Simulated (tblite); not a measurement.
**Geometry relaxation, with input and output: C9H8OSi**

C9H8OSi, SMILES O=Cc1cccc2c1C=C[SiH2]2, computed with GFN2-xTB geometry optimisation, gas phase (tblite 0.8.0).

It belongs to a series of runs on one base structure; here: H on C replaced by CHO.

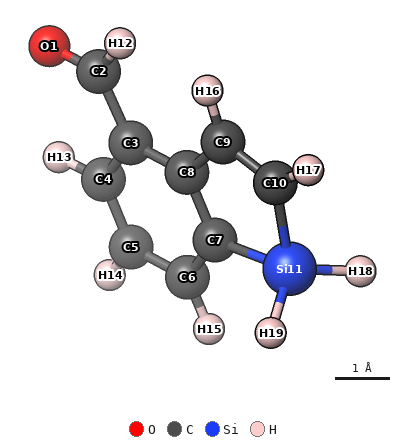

Fig. 1: The input geometry (ball-and-stick view, seen at a tilt; atoms are numbered from 1 in the order of the input). Bond lengths as drawn: C–C 1.34 to 1.49 Å, C–H 1.08 to 1.09 Å, C–O 1.21 Å, C–Si 1.87 to 1.88 Å and H–Si 1.48 to 1.49 Å.

Results in brief:

```csv
quantity,value
outcome,converged
total energy,−791.3110 eV
hardware,"1 CPU thread, shared host"
peak memory,0.18 GiB
```

Input file:
```
{"job": {"kind": "relax", "xc": "GFN2-xTB", "basis": "xTB"}, "charge": 0, "multiplicity": 1}
O     -3.496500     1.458600     0.031800
C     -2.287200     1.556100    -0.002100
C     -1.397500     0.356700     0.020300
C     -2.008000    -0.901900     0.047400
C     -1.229600    -2.075200     0.074000
C      0.157500    -1.992700     0.035900
C      0.760700    -0.730400    -0.003900
C     -0.006700     0.464700    -0.007300
C      0.811800     1.687800    -0.052700
C      2.130800     1.477600    -0.069900
Si     2.596600    -0.334700    -0.045300
H     -1.803500     2.536200    -0.021300
H     -3.097800    -0.996500     0.088500
H     -1.711400    -3.046500     0.094300
H      0.754400    -2.893200     0.049100
H      0.371200     2.682800    -0.055000
H      2.899900     2.244500    -0.102200
H      3.248700    -0.774100    -1.303900
H      3.296900    -0.710700     1.214800
```

The first line tells a small driver script what to run in tblite; the rest is the geometry in Å.

Run as:
```bash
OMP_NUM_THREADS=1 python <driver script> task.json out
```

Output:
```
step      E/eV     max force
  0    -791.16961    1.255
  1    -791.22866    0.743
  2    -791.24983    0.444
  3    -791.27203    0.366
  4    -791.28395    0.245
  5    -791.29011    0.197
  6    -791.29501    0.152
  7    -791.29897    0.157
  8    -791.30275    0.163
  9    -791.30532    0.112
 10    -791.30693    0.105
 11    -791.30801    0.076
 12    -791.30881    0.063
 13    -791.30932    0.050
 14    -791.30964    0.044
 15    -791.30988    0.044
 16    -791.31009    0.033
 17    -791.31026    0.027
 18    -791.31038    0.030
 19    -791.31048    0.032
 20    -791.31058    0.028
 21    -791.31068    0.026
 22    -791.31078    0.028
 23    -791.31087    0.018
 24    -791.31092    0.015
 25    -791.31095    0.013
 26    -791.31098    0.019
 27    -791.31101    0.017
 28    -791.31102    0.009
```

Trajectory as extended XYZ (Å, eV, eV/Å), 6 of the 29 frames kept, from step=0 to step=28:
```
19
Properties=species:S:1:pos:R:3:forces:R:3 step=0 energy=-791.16961
O    -3.4965    1.4586    0.0318    0.4700   0.2870  -0.0730
C    -2.2872    1.5561   -0.0021   -0.4740  -1.1430   0.2070
C    -1.3975    0.3567    0.0203   -0.6110   0.7530  -0.1240
C    -2.0080   -0.9019    0.0474    0.4310  -1.1200   0.2050
C    -1.2296   -2.0752    0.0740   -0.5360   0.7400  -0.1450
C     0.1575   -1.9927    0.0359   -0.1690   0.9840   0.0330
C     0.7607   -0.7304   -0.0039   -0.3940  -0.5030   0.0560
C    -0.0067    0.4647   -0.0073    0.5390  -0.4750  -0.0650
C     0.8118    1.6878   -0.0527   -0.1380  -0.1820   0.0790
C     2.1308    1.4776   -0.0699    0.6320   0.3300  -0.0530
Si    2.5966   -0.3347   -0.0453    0.2940  -0.2940   0.0740
H    -1.8035    2.5362   -0.0213    0.1670   0.1520  -0.0520
H    -3.0978   -0.9965    0.0885    0.5030   0.2670  -0.0790
H    -1.7114   -3.0465    0.0943    0.0020   0.1770   0.0310
H     0.7544   -2.8932    0.0491    0.0400   0.1120  -0.0190
H     0.3712    2.6828   -0.0550   -0.0010  -0.3290  -0.0160
H     2.8999    2.2445   -0.1022   -0.5070   0.1340   0.0120
H     3.2487   -0.7741   -1.3039   -0.0960   0.0600   0.3710
H     3.2969   -0.7107    1.2148   -0.1530   0.0490  -0.4420
19
Properties=species:S:1:pos:R:3:forces:R:3 step=6 energy=-791.29501
O    -3.4978    1.4703    0.0283   -0.0660  -0.0630   0.0160
C    -2.2930    1.5241    0.0089    0.1320  -0.0300  -0.0390
C    -1.3961    0.3623    0.0158   -0.0250  -0.0210   0.0350
C    -1.9914   -0.9076    0.0596   -0.0700   0.0150  -0.0450
C    -1.2407   -2.0603    0.0646   -0.0600   0.0020   0.0390
C     0.1434   -1.9663    0.0384    0.0090  -0.0630  -0.0110
C     0.7601   -0.7376    0.0008    0.0420  -0.0450  -0.0120
C     0.0044    0.4487   -0.0127   -0.0820   0.0300   0.0320
C     0.8237    1.6547   -0.0479    0.0720   0.0140  -0.0300
C     2.1525    1.4792   -0.0732   -0.0990   0.0760   0.0050
Si    2.5970   -0.3403   -0.0434    0.1090   0.0070   0.0150
H    -1.7894    2.5045   -0.0239    0.0980   0.0820   0.0070
H    -3.0688   -0.9642    0.0813   -0.0530   0.0850   0.0050
H    -1.7177   -3.0283    0.0974   -0.0340   0.0090  -0.0060
H     0.7429   -2.8605    0.0469    0.0810  -0.1290   0.0000
H     0.3667    2.6308   -0.0562   -0.0870   0.0520   0.0010
H     2.8508    2.2971   -0.1015   -0.0780   0.1300   0.0010
H     3.2490   -0.7788   -1.2721    0.0580  -0.0760  -0.0370
H     3.2946   -0.7185    1.1813    0.0540  -0.0760   0.0250
19
Properties=species:S:1:pos:R:3:forces:R:3 step=11 energy=-791.30801
O    -3.4888    1.4640    0.0293    0.0590   0.0480  -0.0050
C    -2.2826    1.5229    0.0071    0.0250   0.0020   0.0110
C    -1.3935    0.3580    0.0190    0.0510   0.0280  -0.0130
C    -1.9980   -0.9059    0.0564    0.0250   0.0010   0.0180
C    -1.2462   -2.0589    0.0682    0.0340  -0.0120  -0.0130
C     0.1432   -1.9748    0.0381    0.0110   0.0330   0.0060
C     0.7672   -0.7456    0.0001    0.0110  -0.0110   0.0090
C     0.0061    0.4406   -0.0087    0.0470  -0.0080  -0.0180
C     0.8186    1.6519   -0.0504   -0.0460   0.0030   0.0200
C     2.1489    1.4923   -0.0733   -0.0400   0.0220   0.0020
Si    2.6115   -0.3335   -0.0430   -0.0550   0.0470  -0.0120
H    -1.7710    2.5034   -0.0238   -0.0260  -0.0030  -0.0020
H    -3.0773   -0.9374    0.0795   -0.0040  -0.0310  -0.0050
H    -1.7299   -3.0229    0.0975   -0.0170  -0.0310   0.0040
H     0.7468   -2.8721    0.0459   -0.0610  -0.0140  -0.0010
H     0.3471    2.6245   -0.0571   -0.0130  -0.0250  -0.0070
H     2.8164    2.3396   -0.1014   -0.0290  -0.0410  -0.0030
H     3.2631   -0.7976   -1.2686    0.0130   0.0000   0.0270
H     3.3086   -0.7393    1.1776    0.0160  -0.0080  -0.0190
19
Properties=species:S:1:pos:R:3:forces:R:3 step=17 energy=-791.31026
O    -3.4791    1.4714    0.0295   -0.0010   0.0230  -0.0040
C    -2.2730    1.5258    0.0068   -0.0150   0.0130   0.0140
C    -1.3892    0.3578    0.0188   -0.0150  -0.0130  -0.0120
C    -1.9956   -0.9056    0.0571   -0.0080  -0.0050   0.0040
C    -1.2459   -2.0599    0.0679    0.0060  -0.0010  -0.0030
C     0.1435   -1.9764    0.0386   -0.0020  -0.0050   0.0030
C     0.7697   -0.7483    0.0012   -0.0010  -0.0230  -0.0030
C     0.0085    0.4374   -0.0096    0.0020  -0.0250   0.0090
C     0.8116    1.6521   -0.0491   -0.0090  -0.0060  -0.0030
C     2.1413    1.4967   -0.0723    0.0070   0.0000  -0.0010
Si    2.6101   -0.3264   -0.0431   -0.0050  -0.0190   0.0000
H    -1.7649    2.5072   -0.0238    0.0200  -0.0050  -0.0040
H    -3.0748   -0.9401    0.0785   -0.0090  -0.0070   0.0000
H    -1.7318   -3.0244    0.0978    0.0090   0.0130  -0.0010
H     0.7360   -2.8807    0.0459    0.0000   0.0120   0.0000
H     0.3343    2.6205   -0.0584   -0.0120   0.0050  -0.0010
H     2.8062    2.3435   -0.1021    0.0150   0.0140   0.0000
H     3.2690   -0.7987   -1.2606    0.0080   0.0150  -0.0070
H     3.3143   -0.7426    1.1694    0.0110   0.0110   0.0080
19
Properties=species:S:1:pos:R:3:forces:R:3 step=22 energy=-791.31078
O    -3.4775    1.4825    0.0293    0.0070   0.0050   0.0050
C    -2.2712    1.5288    0.0081    0.0130  -0.0050  -0.0140
C    -1.3914    0.3565    0.0177   -0.0030  -0.0070   0.0140
C    -1.9978   -0.9066    0.0572   -0.0050  -0.0050  -0.0050
C    -1.2461   -2.0599    0.0675   -0.0090  -0.0070   0.0030
C     0.1429   -1.9788    0.0391   -0.0060   0.0010  -0.0030
C     0.7695   -0.7515    0.0012    0.0010   0.0130   0.0040
C     0.0075    0.4337   -0.0087   -0.0120   0.0100  -0.0090
C     0.8092    1.6499   -0.0493    0.0040  -0.0020   0.0020
C     2.1396    1.4975   -0.0722   -0.0020  -0.0140   0.0010
Si    2.6090   -0.3270   -0.0426    0.0240   0.0140   0.0020
H    -1.7557    2.5064   -0.0242    0.0060  -0.0010   0.0040
H    -3.0772   -0.9449    0.0783    0.0020   0.0060   0.0000
H    -1.7307   -3.0242    0.0979   -0.0120  -0.0110   0.0000
H     0.7341   -2.8834    0.0462    0.0070  -0.0020   0.0010
H     0.3276    2.6167   -0.0591    0.0090  -0.0010  -0.0010
H     2.8057    2.3447   -0.1024   -0.0180  -0.0120   0.0000
H     3.2734   -0.7926   -1.2603   -0.0030   0.0100  -0.0010
H     3.3193   -0.7386    1.1689   -0.0050   0.0100  -0.0020
19
Properties=species:S:1:pos:R:3:forces:R:3 step=28 energy=-791.31102
O    -3.4746    1.4887    0.0299    0.0020   0.0000  -0.0010
C    -2.2682    1.5296    0.0073    0.0050  -0.0050   0.0060
C    -1.3925    0.3544    0.0184    0.0060   0.0040  -0.0050
C    -1.9994   -0.9086    0.0569    0.0000   0.0060   0.0020
C    -1.2475   -2.0619    0.0677   -0.0030   0.0030  -0.0010
C     0.1418   -1.9795    0.0391   -0.0010  -0.0040   0.0020
C     0.7694   -0.7523    0.0016   -0.0040  -0.0020  -0.0010
C     0.0062    0.4321   -0.0091    0.0030   0.0040   0.0000
C     0.8075    1.6483   -0.0496    0.0010   0.0020   0.0010
C     2.1377    1.4959   -0.0719   -0.0020   0.0050   0.0000
Si    2.6101   -0.3265   -0.0423   -0.0090   0.0000   0.0000
H    -1.7485    2.5052   -0.0238    0.0000  -0.0070  -0.0010
H    -3.0786   -0.9454    0.0781   -0.0020  -0.0010   0.0000
H    -1.7327   -3.0263    0.0977    0.0020  -0.0010   0.0000
H     0.7340   -2.8834    0.0467    0.0020  -0.0070   0.0010
H     0.3274    2.6157   -0.0599    0.0030   0.0000  -0.0010
H     2.8018    2.3439   -0.1023   -0.0010   0.0010   0.0010
H     3.2751   -0.7865   -1.2614   -0.0010   0.0020  -0.0030
H     3.3212   -0.7340    1.1695   -0.0020   0.0020   0.0020
```

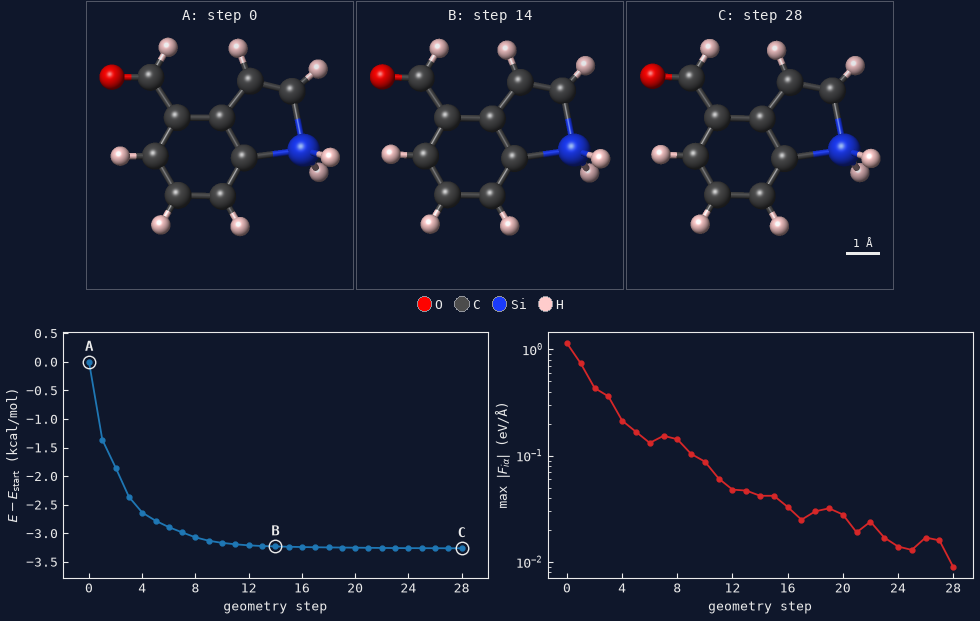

Fig. 2: Frames of the relaxation (ball-and-stick view, seen at a tilt) above the curves, on which the letters mark them (steps are counted from 0).

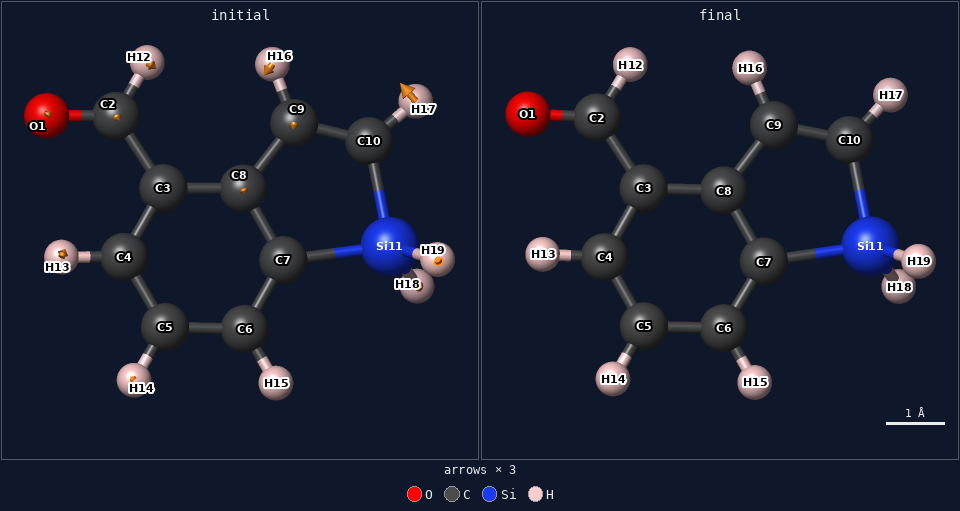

Fig. 3: Before (left) and after (right) the relaxation, at one scale (ball-and-stick view, seen at a tilt). The orange arrows give the displacements, magnified 3 times. The energy falls by 3.26 kcal/mol in 28 geometry steps. Largest force component: 1.1 eV/Å at the start, 0.009 eV/Å at the end. H17 moves most after the best rigid fit: 0.14 Å. By element the largest moves are H 0.14 Å, C 0.04 Å, O 0.04 Å, Si 0.02 Å. Among the contacts that change: C4–C5 1.408 → 1.377 Å, C2–C3 1.494 → 1.466 Å, Si11–H19 1.490 → 1.463 Å, Si11–H18 1.484 → 1.463 Å. Among the angles that change: Si11–C10–H17 120.5° → 127.4°, C9–C10–H17 126.0° → 121.5°, H18–Si11–H19 115.9° → 112.4°. (Atoms are counted from 1 in the order of the input.)

Cost: the GFN2-xTB geometry optimisation behind this (19 atoms in its input) took 0.49 s of wall time on one thread of Arm Neoverse N1. The machine was shared with other jobs, which can slow a run.
